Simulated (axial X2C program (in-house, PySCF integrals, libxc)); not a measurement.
## TeMo: relativistic diatomic calculation

- system: TeMo, single determinant with Ω = 3.
- method: M06, two-component X2C with atomic mean-field Coulomb and Gaunt terms, Te dyall-cv3z, Mo dyall-cv3z (cores contracted) (axial X2C program (in-house, PySCF integrals, libxc))

**Input file**
```
{"zs": [52, 42], "q": 0, "bas": ["dyall-cv3z", "dyall-cv3z"], "levels": ["PBE0", "HF", "M06"], "cc": true, "r0": 2.49, "thr": -1.0, "nmax": 90, "npts": 10, "nst": 2, "ntry": 6}
```

The line is the task of a batch: nuclear charges, charge, bases, the levels to run, a first guess of the distance and further settings. This report covers M06 with spin-orbit coupling. The log is that of the reference distance 2.535 Å.

The run was one of a batch that the task file lists, launched with:
```bash
python <driver script> task.json out
```

**Output**
```
two-component X2C + atomic mean field  M06
basis functions 278  fitting functions 1312  grid points 5805
iter        total energy     max residual
   1     -10837.933331795     3.03e-01
   2     -10837.941307118     1.55e-02
   3     -10837.943044969     4.94e-02
   4     -10837.943423321     2.23e-03
   5     -10837.943486343     5.86e-03
   6     -10837.943520322     2.34e-03
   7     -10837.943529129     1.03e-03
   8     -10837.943531697     4.39e-04
   9     -10837.943532149     1.13e-04
  10     -10837.943532292     8.55e-05
  11     -10837.943532305     1.49e-05
  12     -10837.943532307     1.15e-05
converged
one-electron -15805.67834407  Coulomb 4820.30036484  exact exchange -80.26379300  xc functional -222.26495856  nuclear repulsion 455.90652018  atomic mean-field constant -5.94332170
```

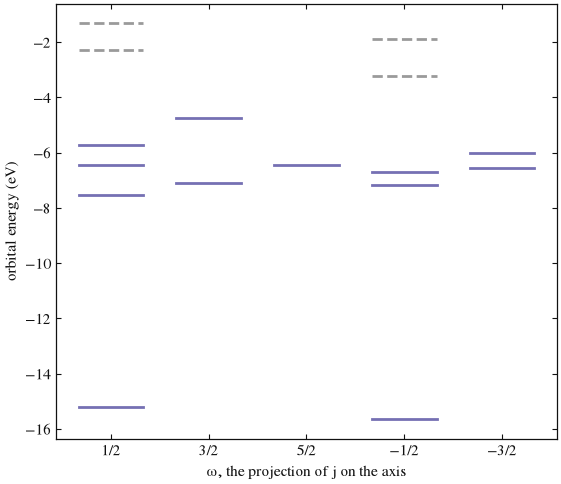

*Orbital energies near the frontier at 2.54 Å, filled (solid) and empty (dashed).*

The highest filled spinor (3/2; 59 % Te p, 21 % Mo d) lies at −4.76 eV, the lowest empty one (−1/2; 50 % Te p, 29 % Mo d) at −3.24 eV.

**What the run reported**

- outcome: not converged in a step after the SCF shown
- hardware: 1 thread of INTEL XEON PLATINUM @ 2.10GHz (Emerald Rapids), 24 GiB of memory available, shared host
- wall time: 24 s
- peak memory: 0.82 GiB

**Diagnosis**

The SCF whose log is shown converged, but a later step did not. The run therefore gave no full result.
